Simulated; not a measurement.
## Dielectric response of BaS (110) films

Aim: the electronic and static ε of rocksalt BaS (110) from films of several thicknesses in a field.

Method: plane-wave DFT, r2SCAN, built-in PAW.

**1. Starting point**

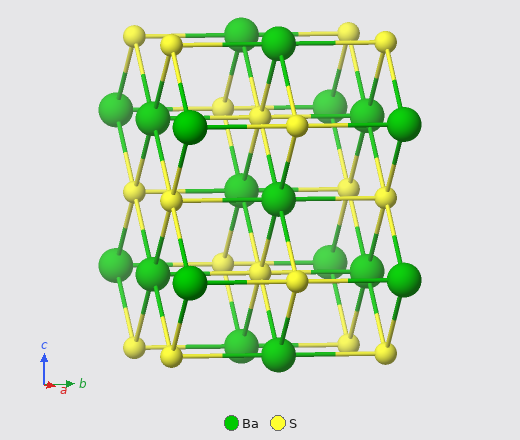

Start, viewed from the side, with the c axis up; barium green, sulfur yellow. 2×1×1 cells are drawn. Some periodic images of atoms are drawn too.

The cell holds 10 atoms: 5 Ba and 5 S. Cell: a = 4.518 Å, b = 6.390 Å, c = 27.037 Å, α = 90.0°, β = 90.0°, γ = 90.0°. It derives from BaS (rocksalt BaS). Vacuum lies along c.

Coordinates:

```cif
data_structure
_symmetry_space_group_name_H-M 'P 1'
_symmetry_Int_Tables_number 1
_cell_length_a 4.5184
_cell_length_b 6.3900
_cell_length_c 27.0368
_cell_angle_alpha 90.000
_cell_angle_beta 90.000
_cell_angle_gamma 90.000
_cell_volume 780.62
loop_
_atom_site_label
_atom_site_type_symbol
_atom_site_fract_x
_atom_site_fract_y
_atom_site_fract_z
_atom_site_occupancy
Ba1 Ba 0.50000 0.50000 0.33288 1
S2 S 0.50000 0.00000 0.33288 1
Ba3 Ba 0.00000 0.00000 0.41644 1
S4 S 0.00000 0.50000 0.41644 1
Ba5 Ba 0.50000 0.50000 0.50000 1
S6 S 0.50000 0.00000 0.50000 1
Ba7 Ba 0.00000 0.00000 0.58356 1
S8 S 0.00000 0.50000 0.58356 1
Ba9 Ba 0.50000 0.50000 0.66712 1
S10 S 0.50000 0.00000 0.66712 1
```

**2. Relaxing the film, 10 atoms, units 5**

The structure is relaxed first, because levels and dipoles at a surface follow the positions of the outer atoms.

Contents of input.yaml:

```yaml
crystal:
  lattice:
    - [4.51841233, 0.0, 0.0]
    - [0.0, 6.39, 0.0]
    - [0.0, 0.0, 27.0368246636]
  atoms:
    - { symbol: Ba, position: [0.5, 0.5, 0.3328793271] }
    - { symbol: S, position: [0.5, 0.0, 0.3328793271] }
    - { symbol: Ba, position: [0.0, 0.0, 0.4164396635] }
    - { symbol: S, position: [0.0, 0.5, 0.4164396635] }
    - { symbol: Ba, position: [0.5, 0.5, 0.5] }
    - { symbol: S, position: [0.5, 0.0, 0.5] }
    - { symbol: Ba, position: [0.0, 0.0, 0.5835603365] }
    - { symbol: S, position: [0.0, 0.5, 0.5835603365] }
    - { symbol: Ba, position: [0.5, 0.5, 0.6671206729] }
    - { symbol: S, position: [0.5, 0.0, 0.6671206729] }
kpoints:
  mp_grid: { grid: [6, 4, 1] }
hamiltonian:
  xc: r2scan
scf:
  occupations: { method: fixed }
  convergence: { dr2_threshold: 1.0e-09 }
efield:
  axis: 3
  dipole_correction: true
  ramp_position: 0.97
  ramp_width: 0.06
relax:
  f_tol: 0.003
  max_steps: 100
output:
  write_potential: true
  write_density: true
  volumetric_format: npy
```

On the command line:

```console
dft run input.yaml --threads 4 --pin off --max-ram 8192MiB --backend cpu --events-out ev --progress --plain --runs-dir out
```

Numbers of over 12 decimals in the logs are rounded to 6 here.

The log of the run:

```text
Engine: dft, aarch64-unknown-linux-gnu
Pseudopotentials: kind: paw
Pseudopotential: Ba, paw, valence charge 10, recommended cutoff 500 eV (meta_gga), Ba.paw
Pseudopotential: S, paw, valence charge 6, recommended cutoff 500 eV (meta_gga), S.paw
Functional definition: r2SCAN
  parameter k0 = 0.174
  parameter k1 = 0.065
  parameter a1 = 4.9479
  exchange = r2scan_x(k0 = k0, k1 = k1, a1 = a1)
  correlation = r2scan_c
Crystal: 10 atoms, lattice volume = 780.625 Å³
Basis set: ecut = 500 eV, 19829 PW (Γ), exchange–correlation on 144×192×800 points (64 copies of the dense FFT grid, shifted against one another)
Bands: 50, of which v1, the nominal top of the filled ones, is band 40 counted from 1 (39 counted from 0)
Symmetry: 4 space group operations
k-points: 12 of 24
Non-local potential: Ba, projectors of the file, l = 0: 3, l = 1: 2, l = 2: 2, l = 3: 2
Non-local potential: S, projectors of the file, l = 0: 2, l = 1: 2, l = 2: 2
PAW form: soft (Blöchl's): semilocal exchange-correlation on the pseudo side does not see the compensation charge
PAW frozen core: Ba, regenerated for the run's functional (the file was generated under x = pbe(κ = 0.804, μ = 0.219515), c = pbe(β = 0.066725))
PAW frozen core: S, regenerated for the run's functional (the file was generated under x = pbe(κ = 0.804, μ = 0.219515), c = pbe(β = 0.066725))
PAW one-centre angular grid: Ba, 302 points (default); XC on 160 Gauss nodes
PAW one-centre angular grid: S, 302 points (default); XC on 160 Gauss nodes
Initial density: superposition of atomic densities (neutral atoms: chi_scale 0, normalization atom), corrected by the library's trained network
Initial wavefunctions: pseudopotential atomic-orbital guess
Functional: x = r2scan, c = r2scan; τ floored in thin density (d = 2e-4 eV/Å³)
SCF iter   1: F=—  HF=-34372.532052 eV  |F-HF|=—  |Δ(HF+E_count)|=         —  Δρ=2.89e-3  dr2=1.13e-1  dr2_τ=2.78e-2  ethr=1.77e-3  p=0.000 e·Å  D=3.44e-14 V/Å  ΔV_dip=-0.00 eV  dr2_dipole=8.40e-12  V_vac-E_F(+/−)=3.96/3.96 eV  ⟨swp⟩=8.8  Hψ=3224  notcnv=0  defer=94
efield: sawtooth ramp at fractional position 0.9700 (set: `efield.ramp_position`, or a place that a band, a saddle search or an elastic batch's reference lends), width 0.0600; the density the first Hamiltonian is built on has a dipole p = 0.000 e·Å; the dipole correction subtracts the counter field D = 3.44e-14 V/Å, which shifts the + side's vacuum level by -0.00 eV against the − side's; the planar-averaged density in the ramp window peaks in size at 3.8e-6 e/Å³
preconditioner: auto → Resta (q_TF=auto, 1.866 Å⁻¹)  ε∞=2.0  [insulator: Δε(μ)=2.124 eV  Ē_g=11.404 eV  n_scr=92 (ndim 8)  ℏωp=11.1 eV  f_vac=0.530  ε∞_Penn≈2.0  vacuum switching on, ρ_ref=9.4e-3 e/Å³]
SCF iter   2: F=—  HF=-34372.769453 eV  |F-HF|=—  |Δ(HF+E_count)|=   2.37e-1  Δρ=1.41e-3  dr2=1.45e-2  dr2_τ=1.38e-3  ethr=1.42e-4  p=-0.000 e·Å  D=-5.71e-7 V/Å  ΔV_dip=0.00 eV  dr2_dipole=3.69e-12  V_vac-E_F(+/−)=3.77/3.77 eV  ⟨swp⟩=5.0  Hψ=1330  notcnv=0  defer=95  κ⁻¹=1.0e0(r=1)
SCF iter   3: F=—  HF=-34372.769719 eV  |F-HF|=—  |Δ(HF+E_count)|=   2.66e-4  Δρ=6.37e-4  dr2=2.58e-3  dr2_τ=1.83e-4  ethr=1.81e-5  p=0.000 e·Å  D=1.70e-7 V/Å  ΔV_dip=-0.00 eV  dr2_dipole=1.09e-12  V_vac-E_F(+/−)=3.74/3.74 eV  ⟨swp⟩=4.0  Hψ=1051  notcnv=0  defer=96  κ⁻¹=5.9e-2(r=2)
SCF iter   4: F=—  HF=-34372.770599 eV  |F-HF|=—  |Δ(HF+E_count)|=   8.80e-4  Δρ=1.76e-4  dr2=1.95e-4  dr2_τ=1.14e-5  ethr=3.23e-6  p=0.000 e·Å  D=2.70e-7 V/Å  ΔV_dip=-0.00 eV  dr2_dipole=6.60e-13  V_vac-E_F(+/−)=3.71/3.71 eV  ⟨swp⟩=3.7  Hψ=1031  notcnv=0  defer=96  κ⁻¹=4.3e-3(r=3)
SCF iter   5: F=—  HF=-34372.770763 eV  |F-HF|=—  |Δ(HF+E_count)|=   1.63e-4  Δρ=5.58e-5  dr2=2.34e-5  dr2_τ=9.20e-7  ethr=2.44e-7  p=0.000 e·Å  D=5.40e-9 V/Å  ΔV_dip=-0.00 eV  dr2_dipole=3.52e-14  V_vac-E_F(+/−)=3.71/3.71 eV  ⟨swp⟩=3.0  Hψ=965  notcnv=0  defer=96  κ⁻¹=6.0e-4(r=4)
SCF iter   6: F=—  HF=-34372.770783 eV  |F-HF|=—  |Δ(HF+E_count)|=   2.02e-5  Δρ=1.30e-5  dr2=1.34e-6  dr2_τ=7.68e-8  ethr=2.92e-8  p=-0.000 e·Å  D=-4.04e-9 V/Å  ΔV_dip=0.00 eV  dr2_dipole=2.47e-15  V_vac-E_F(+/−)=3.70/3.70 eV  ⟨swp⟩=2.0  Hψ=1032  notcnv=0  defer=96  κ⁻¹=5.9e-5(r=5)
SCF iter   7: F=—  HF=-34372.770752 eV  |F-HF|=—  |Δ(HF+E_count)|=   3.12e-5  Δρ=5.66e-6  dr2=1.80e-7  dr2_τ=1.84e-8  ethr=1.68e-9  p=-0.000 e·Å  D=-1.80e-8 V/Å  ΔV_dip=0.00 eV  dr2_dipole=9.48e-15  V_vac-E_F(+/−)=3.70/3.70 eV  ⟨swp⟩=2.0  Hψ=1009  notcnv=0  defer=92  κ⁻¹=2.6e-6(r=6)
SCF iter   8: F=—  HF=-34372.770752 eV  |F-HF|=—  |Δ(HF+E_count)|=   6.15e-7  Δρ=1.68e-6  dr2=2.29e-8  dr2_τ=1.39e-9  ethr=2.25e-10  p=0.000 e·Å  D=8.58e-9 V/Å  ΔV_dip=-0.00 eV  dr2_dipole=3.10e-15  V_vac-E_F(+/−)=3.70/3.70 eV  ⟨swp⟩=2.0  Hψ=1017  notcnv=0  defer=92  κ⁻¹=2.9e-7(r=7)
SCF iter   9: F=—  HF=-34372.770752 eV  |F-HF|=—  |Δ(HF+E_count)|=   7.58e-8  Δρ=3.40e-7  dr2=1.24e-9  dr2_τ=4.99e-11  ethr=2.86e-11  p=-0.000 e·Å  D=-5.80e-9 V/Å  ΔV_dip=0.00 eV  dr2_dipole=2.24e-15  V_vac-E_F(+/−)=3.70/3.70 eV  ⟨swp⟩=2.4  Hψ=1029  notcnv=0  defer=92  κ⁻¹=1.2e-8(r=8)
SCF iter  10: F=-34372.770752 eV  HF=-34372.770752 eV  |F-HF|=4.44e-10  |Δ(HF+E_count)|=   2.47e-9  Δρ=1.55e-7  dr2=1.97e-10  dr2_τ=1.06e-11  ethr=1.25e-12  p=0.000 e·Å  D=7.02e-9 V/Å  ΔV_dip=-0.00 eV  dr2_dipole=2.55e-15  V_vac-E_F(+/−)=3.70/3.70 eV  ⟨swp⟩=8.7  Hψ=3589  notcnv=0
SCF 1 converged in 10 iterations: F = -34372.770752 eV  dr2 = 1.97e-10
  greatest PAW one-centre occupation: 0.949 electrons in one spin orbital (limit 2), on the Ba atom at site 6 (counted from 0), in its partial waves of l = 0
relax step   1: F+E_penalty+E_count = -34372.77075227 eV  Δ(F+E_penalty+E_count) = +0.000e0 eV  max|allowed force component| = 5.288e-1 eV/Å  Δτ_max = 0.0000 Å  (10 SCF iters, accepted)
Initial density: handed on by an earlier stage of this run
Initial wavefunctions: those handed on with the density
iter 1 solved again at ethr=2.11e-4 eV; its pass at ethr=3.10e-3 eV (dr2=1.69e-1 eV) is discarded
SCF iter   1: F=—  HF=-34372.453058 eV  |F-HF|=—  |Δ(HF+E_count)|=         —  Δρ=3.04e-3  dr2=1.71e-1  dr2_τ=3.65e-1  ethr=2.11e-4  p=0.000 e·Å  D=7.02e-9 V/Å  ΔV_dip=-0.00 eV  dr2_dipole=1.53e-12  V_vac-E_F(+/−)=3.86/3.86 eV  ⟨swp⟩=2.2  Hψ=2784  notcnv=0  defer=87
[...]
preconditioner: auto → Resta (q_TF=auto, 1.866 Å⁻¹)  ε∞=2.0  [insulator: Δε(μ)=2.033 eV  Ē_g=11.149 eV  n_scr=92 (ndim 8)  ℏωp=11.1 eV  f_vac=0.539  ε∞_Penn≈2.0  vacuum switching on, ρ_ref=9.0e-3 e/Å³]
SCF iter   2: F=—  HF=-34372.928189 eV  |F-HF|=—  |Δ(HF+E_count)|=   9.73e-5  Δρ=1.85e-5  dr2=3.28e-6  dr2_τ=1.38e-7  ethr=1.77e-8  p=-0.000 e·Å  D=-5.11e-9 V/Å  ΔV_dip=0.00 eV  dr2_dipole=2.06e-15  V_vac-E_F(+/−)=3.86/3.86 eV  ⟨swp⟩=2.0  Hψ=1192  notcnv=0  defer=87  κ⁻¹=1.0e0(r=1)
SCF iter   3: F=—  HF=-34372.928148 eV  |F-HF|=—  |Δ(HF+E_count)|=   4.19e-5  Δρ=9.02e-6  dr2=6.46e-7  dr2_τ=2.27e-8  ethr=4.10e-9  p=-0.000 e·Å  D=-1.41e-8 V/Å  ΔV_dip=0.00 eV  dr2_dipole=1.11e-15  V_vac-E_F(+/−)=3.86/3.86 eV  ⟨swp⟩=2.0  Hψ=653  notcnv=0  defer=55  κ⁻¹=2.2e-2(r=2)
SCF iter   4: F=—  HF=-34372.928148 eV  |F-HF|=—  |Δ(HF+E_count)|=   5.05e-7  Δρ=2.80e-6  dr2=6.76e-8  dr2_τ=1.87e-9  ethr=8.07e-10  p=-0.000 e·Å  D=-7.01e-9 V/Å  ΔV_dip=0.00 eV  dr2_dipole=2.38e-15  V_vac-E_F(+/−)=3.86/3.86 eV  ⟨swp⟩=2.6  Hψ=922  notcnv=0  defer=55  κ⁻¹=2.2e-3(r=3)
SCF iter   5: F=—  HF=-34372.928148 eV  |F-HF|=—  |Δ(HF+E_count)|=   7.40e-8  Δρ=6.98e-7  dr2=4.19e-9  dr2_τ=1.44e-10  ethr=8.45e-11  p=0.000 e·Å  D=5.00e-9 V/Å  ΔV_dip=-0.00 eV  dr2_dipole=2.97e-15  V_vac-E_F(+/−)=3.86/3.86 eV  ⟨swp⟩=2.0  Hψ=958  notcnv=0  defer=55  κ⁻¹=2.1e-4(r=4)
SCF iter   6: F=-34372.928148 eV  HF=-34372.928148 eV  |F-HF|=2.12e-9  |Δ(HF+E_count)|=   7.20e-9  Δρ=3.10e-7  dr2=8.38e-10  dr2_τ=2.88e-11  ethr=1.25e-12  p=-0.000 e·Å  D=-5.82e-9 V/Å  ΔV_dip=0.00 eV  dr2_dipole=4.94e-16  V_vac-E_F(+/−)=3.86/3.86 eV  ⟨swp⟩=8.1  Hψ=3544  notcnv=0
SCF 5 converged in 6 iterations: F = -34372.928148 eV  dr2 = 8.38e-10
relax step   5: F+E_penalty+E_count = -34372.92814809 eV  Δ(F+E_penalty+E_count) = -1.017e-5 eV  max|allowed force component| = 2.304e-4 eV/Å  Δτ_max = 0.0016 Å  (6 SCF iters, accepted)
NSCF: frozen V_eff on 12 k-points
the band table was solved once a step of the walk had ended and its energy, with any forces and stress, was formed, with the checks that follow a solve (3980 applications of the Hamiltonian). They found nothing against the state; the energy, forces and stress were not computed again (output.eigenvalues in the input reference)
iter 1 solved again at ethr=1.05e-12 eV; its pass at ethr=3.10e-3 eV (dr2=8.43e-10 eV) is discarded
SCF iter   1: F=—  HF=-34372.928148 eV  |F-HF|=—  |Δ(HF+E_count)|=         —  Δρ=3.10e-7  dr2=8.39e-10  dr2_τ=2.88e-11  ethr=1.05e-12  p=-0.000 e·Å  D=-5.82e-9 V/Å  ΔV_dip=0.00 eV  dr2_dipole=4.72e-16  V_vac-E_F(+/−)=3.86/3.86 eV  ⟨swp⟩=2.4  Hψ=2026  notcnv=0
efield: sawtooth ramp at fractional position 0.9700 (kept from the solve that this one continues, or follows in the run), width 0.0600; the density the first Hamiltonian is built on has a dipole p = -0.000 e·Å; the dipole correction subtracts the counter field D = -5.82e-9 V/Å, which shifts the + side's vacuum level by +0.00 eV against the − side's; the planar-averaged density in the ramp window peaks in size at 1.9e-8 e/Å³
preconditioner: auto → Resta (q_TF=auto, 1.866 Å⁻¹)  ε∞=2.0  [insulator: Δε(μ)=2.033 eV  Ē_g=11.119 eV  n_scr=92 (ndim 8)  ℏωp=11.1 eV  f_vac=0.539  ε∞_Penn≈2.0  vacuum switching on, ρ_ref=9.0e-3 e/Å³]
SCF iter   2: F=-34372.928148 eV  HF=-34372.928148 eV  |F-HF|=8.59e-10  |Δ(HF+E_count)|=   1.48e-9  Δρ=1.77e-7  dr2=2.92e-10  dr2_τ=9.09e-12  ethr=1.05e-12  p=-0.000 e·Å  D=-1.93e-9 V/Å  ΔV_dip=0.00 eV  dr2_dipole=4.53e-17  V_vac-E_F(+/−)=3.86/3.86 eV  ⟨swp⟩=7.1  Hψ=3137  notcnv=0
SCF 6 converged in 2 iterations: F = -34372.928148 eV  dr2 = 2.92e-10
NSCF: frozen V_eff on 12 k-points
the band table was solved once a step of the walk had ended and its energy, with any forces and stress, was formed, with the checks that follow a solve (2990 applications of the Hamiltonian). They found nothing against the state; the energy, forces and stress were not computed again (output.eigenvalues in the input reference)
WARN: The output density's exchange-correlation potential varies sharply where the density is thin. Do not read a vacuum level from v_tot or v_xc, or from such a field of the output density. On a cell that repeats whose density bears no net charge and no dipole along the vacuum's axis use v_es (v_loc + v_h of the components); under efield.dipole_correction with no amplitude use v_es + v_field, which holds any externa [...]
SCF converged after 2 iterations
Stability not checked: this state was not tested for a lower state beside it, because the mixer in use, unlike msr1, does not test its closes by its own steps (another_mixer; see scf.mixing.algorithm and scf.lower_state_search)
Free energy (F): -34372.928148 eV
Harris-Foulkes:  -34372.928148 eV  (|F-HF|=8.59e-10)
Internal energy: -34372.928148 eV  (E = F + TS)
E sigma→0 (E₀):  -34372.928148 eV
Fermi energy:    0.375640 eV
Dipole field:    D = -0.000000 V/Å  (p = -0.000000 e·Å, saw-weighted, corrected)
Work function:   Φ+ = 3.8614 eV   Φ− = 3.8614 eV
Levels:          The Fermi level and band energies are counted from a zero that moves with the ramp; work functions are not
--- Per-component energies (eV) ---
  E_band       = -769.387126
  E_kinetic    = 1377.527670
  E_local      = -33447.869814  (includes V_loc(G=0)·N_el)
  E_nonlocal   = 418.691640
  E_hartree    = 16120.877021
  E_xc         = -1248.939713
  E_vxc        = -1217.296069  (∫ρ·V_xc dr)
  E_paw        = -29305.188068  (= ΣΔE_a)
  E_vpaw       = -201.597306  (= ΣTr[D̂ρ^β])
  E_aug_tail   = 0.000001  (compensation charges beyond the density's cutoff)
  E_vtau       = 59.404277  (kinetic-family band-sum trace: ∫τ·v_τ [+ j·A + Jᵃ·Aᵃ] dr)
  E_efield     = 0.000000  (sawtooth field / dipole correction)
  E_vefield    = -0.000000  (∫n·V_field dr)
  E_ewald      = 11712.169869
  E_core_change = -0.196754  (= ΣΔE_core)
  E_smearing   = -0.000000  (= −TS)
  E_closure    = 0.000000  (closes the sum)
  Σ components = -34372.928148   (vs F -34372.928148, Δ=0.00e0)
--- Forces (eV/Å), atoms counted from 1 ---
  atom   1  Ba     0.00000000     0.00000000    -0.00002372
  atom   2  S      0.00000000     0.00000000     0.00003049
  atom   3  Ba     0.00000000     0.00000000     0.00022260
  atom   4  S      0.00000000     0.00000000    -0.00015139
  atom   5  Ba     0.00000000     0.00000000     0.00000002
  atom   6  S      0.00000000     0.00000000    -0.00000004
  atom   7  Ba     0.00000000     0.00000000    -0.00022255
  atom   8  S      0.00000000     0.00000000     0.00015135
  atom   9  Ba     0.00000000     0.00000000     0.00002373
  atom  10  S      0.00000000     0.00000000    -0.00003051
  max |Σ_I F_I| component: 1.39e-8 eV/Å
--- Band table (eV; the first three rows and the last of 12) ---
  k-point 0: bands = [... 36 lower, -0.0011, 0.1066, 0.1755, 0.3756, 2.4084, 2.9738, 3.1811, 3.4083, ... 6 higher]
  k-point 1: bands = [... 36 lower, -0.3321, 0.0498, 0.1190, 0.3152, 2.4935, 3.1372, 3.2772, 3.4750, ... 6 higher]
  k-point 2: bands = [... 36 lower, -0.3796, -0.0053, 0.0657, 0.2592, 2.5996, 3.3227, 3.3717, 3.5855, ... 6 higher]
  k-point 11: bands = [... 36 lower, -0.4077, -0.2386, -0.0756, -0.0337, 3.8038, 3.8205, 4.3009, 4.3582, ... 6 higher]
--- Relaxed structure (5 steps of the walk, 5 accepted, 0 SCFs on fresh bases) ---
  F+E_penalty+E_count = -34372.92814809 eV   max|allowed force component| = 2.304e-4 eV/Å
  atoms:
    - { symbol: Ba, position: [0.5, 0.5, 0.336345] }
    - { symbol: S, position: [0.5, 0.0, 0.335699] }
    - { symbol: Ba, position: [0.0, 0.0, 0.413389] }
    - { symbol: S, position: [0.0, 0.5, 0.413324] }
    - { symbol: Ba, position: [0.5, 0.5, 0.500000] }
    - { symbol: S, position: [0.5, 0.0, 0.500000] }
    - { symbol: Ba, position: [0.0, 0.0, 0.586611] }
    - { symbol: S, position: [0.0, 0.5, 0.586676] }
    - { symbol: Ba, position: [0.5, 0.5, 0.663655] }
    - { symbol: S, position: [0.5, 0.0, 0.664301] }
```

The job ended after 2.7 min (4 threads of Arm Neoverse V1, shared host; peak memory 2.6 GiB).

Step by step:

```
step  energy less that of the first step (eV)  largest force component (eV/Å)
   1                                   0.0000                          0.5288
   2                                  -0.1249                          0.2692
   3                                  -0.1572                          0.0175
   4                                  -0.1574                          0.0042
   5                                  -0.1574                          0.0002
```

Forces are held to the 4 operations that the run works with; a distortion that breaks them can't arise in this run.

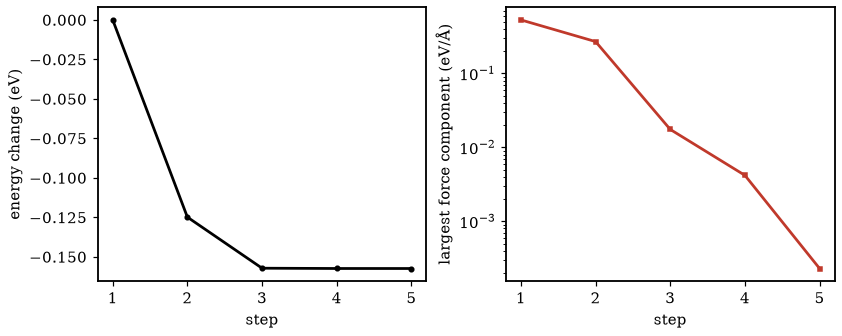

Energy and largest force along the relaxation.

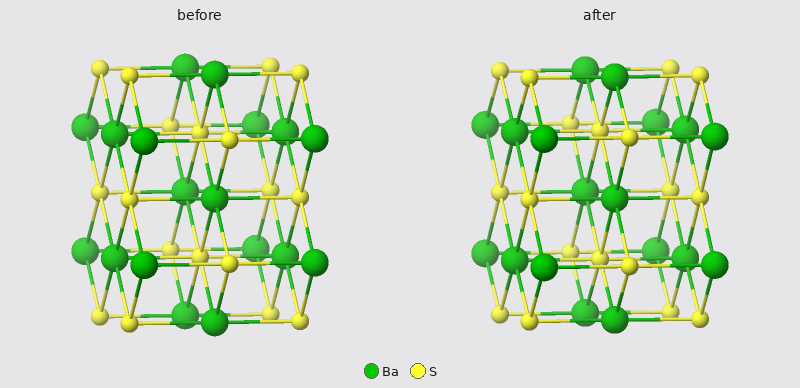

Before and after, at one scale.

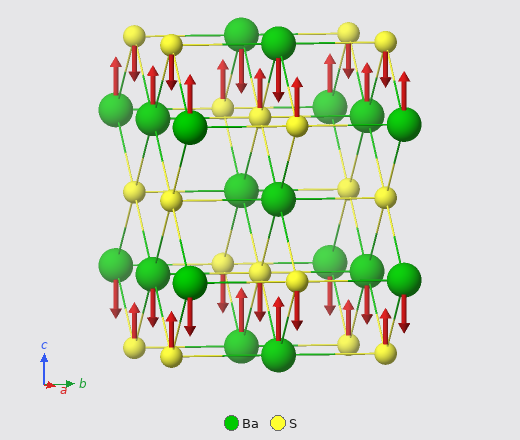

Displacements in the relaxation, exaggerated; the longest in the cell stands for 0.09 Å. 2×1×1 cells are drawn. Some periodic images of atoms are drawn too.

The atoms that moved most (Å):

```
atom     dx     dy      dz  length
 Ba9  0.000  0.000  -0.094   0.094
 Ba1  0.000  0.000   0.094   0.094
  S8  0.000  0.000   0.084   0.084
  S4  0.000  0.000  -0.084   0.084
 Ba3  0.000  0.000  -0.082   0.082
 Ba7  0.000  0.000   0.082   0.082
  S2  0.000  0.000   0.076   0.076
 S10  0.000  0.000  -0.076   0.076
```

Numbers from this step:

```yaml
gap_on_the_k_mesh: 2.033 eV
dipole_along_the_normal: -2.81e-8 e·Å
ionisation_energy_upper_face: 3.861 eV
electron_affinity_upper_face: 1.829 eV
```

Running mean over 2.259 Å of the planar mean; the ramp of the sawtooth is left out. The electron's electrostatic potential energy less the highest filled level by z:

```
z (Å)  electron's electrostatic potential energy less the highest filled level (eV)
    4                                                                          3.86
    5                                                                          3.86
    6                                                                          3.83
    7                                                                          3.46
    8                                                                         0.487
    9                                                                         -2.28
   10                                                                         -3.07
   11                                                                         -2.64
   12                                                                         -2.19
   13                                                                         -2.30
   14                                                                         -2.32
   15                                                                         -2.18
   16                                                                         -2.61
   17                                                                         -3.07
   18                                                                         -2.32
   19                                                                         0.339
   20                                                                          3.42
   21                                                                          3.83
   22                                                                          3.86
   23                                                                          3.86
```

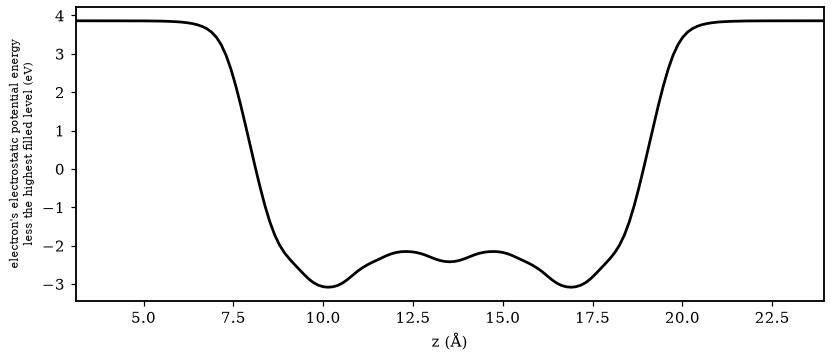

Electron's electrostatic potential energy less the highest filled level against z.

The relaxation took 5 steps and lowered the energy by 0.16 eV; the largest force on the free atoms ends at 2.3e-4 eV/Å.

The gap is 2.03 eV, with the valence edge 3.86 eV and the conduction edge 1.83 eV under the upper vacuum level.

(Continued in part 2 of 5.)

[Logs are printed without paths, hosts, clocks, repeated set-up lines and the standing remarks that a program may print on its own settings, such as how far it seeks lower states.]

[Hosts, paths, dates, database ids (printed as entryN), source tags and the programs' standing remarks are cut or masked in the printed files.]

[Maps of the electrostatic potential energy from the program leave out the sawtooth potential of an applied field or a dipole correction, so their vacuum need not be flat; planar profiles and work functions include it.]
